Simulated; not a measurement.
**Cl3FSW (SMILES [F][W](=[S])([Cl])([Cl])[Cl]): density, localisation and related maps**

```tsv
atom	x (Å)	y (Å)	z (Å)
Cl	-0.5115	-1.9029	-1.1885
Cl	1.1110	0.7705	-1.7870
Cl	-0.4965	2.1401	0.5959
F	-1.5801	-0.4327	0.9618
S	1.5287	-0.6078	1.3325
W	-0.0095	-0.0313	0.0391
```

Geometry: PBE0-D4/def2-SVP; core potentials replace the inner electrons of W.

Level of theory: isolated molecule in a Gaussian basis; Kohn-Sham density functional theory, functional PBE0.

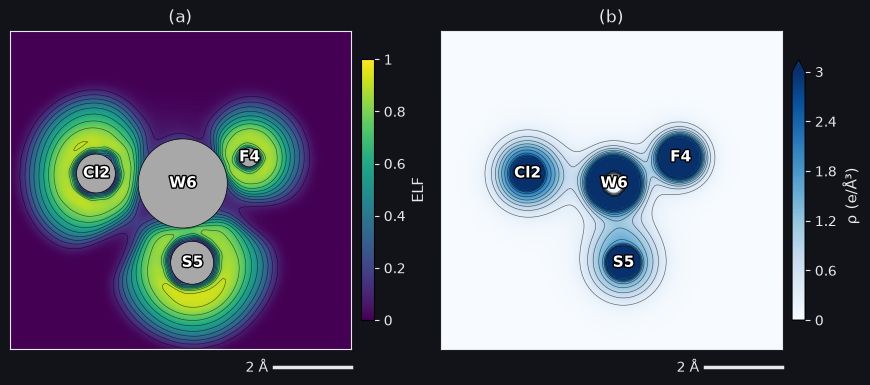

Figure 1. (a) electron localisation function; (b) electron density on the plane of atoms Cl2, W6 and S5. Grey discs cover the atomic cores in the ELF map.

> What do the fields say about this system?

- The section cuts through Cl, F, S and W sites.
- W–F (1.87 Å): ρ at the midpoint is about 1.1 e/Å³; the ELF peaks at about 0.80 in the valence shell of F, 0.5 Å from its nucleus, and drops to about 0.25 between the two atoms.
- W–S (2.09 Å): ρ at the midpoint is about 1.2 e/Å³; the ELF peaks at about 0.75 in the valence shell of S, 0.8 Å from its nucleus, and is about 0.50 at the midpoint.
- W–Cl (2.29 Å): ρ at the midpoint is about 0.71 e/Å³; the ELF peaks at about 0.85 in the valence shell of Cl, 0.8 Å from its nucleus, and is about 0.40 at the midpoint.

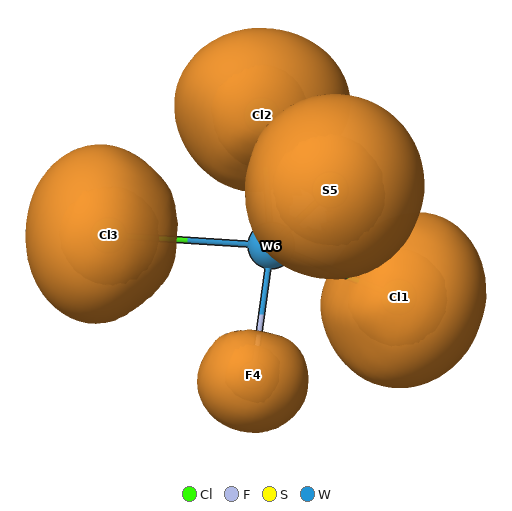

Figure 2. Isosurface of the ELF at 0.75 (orange), seen at a tilt. Core shells and regions of very low density are left out.

> What do the ELF domains correspond to?

At this value the surface marks out one ring or bowl of non-bonding electrons around S, three regions wrapped around Cl (the valence shell of each) and one region wrapped around F (its valence shell).

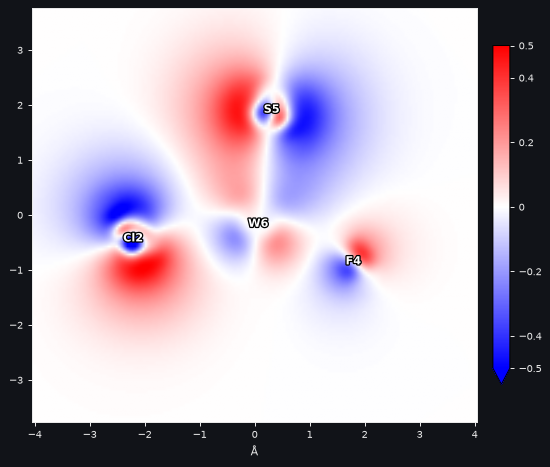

Figure 3. The HOMO−1 on the plane of atoms Cl2, W6 and F4 (values in Å⁻³ᐟ²; the overall sign is arbitrary).

> Describe this orbital and give its energy.

By Hirshfeld shares it lies mainly on S5 (about 45 %), Cl2 (about 35 %) and W6 (about 10 %); largely a combination of lone pairs on S5 and Cl2. Its energy is −9.20 eV.

The run behind this (6 atoms in its input) took 6.9 s on 2 threads of Arm Neoverse V2. Command: `dft run input.yaml --threads 2 --pin off --max-ram 5220MiB --events-out events.jsonl --progress --plain --runs-dir runs`. The host was shared, so the time is rough. The program was a development build.
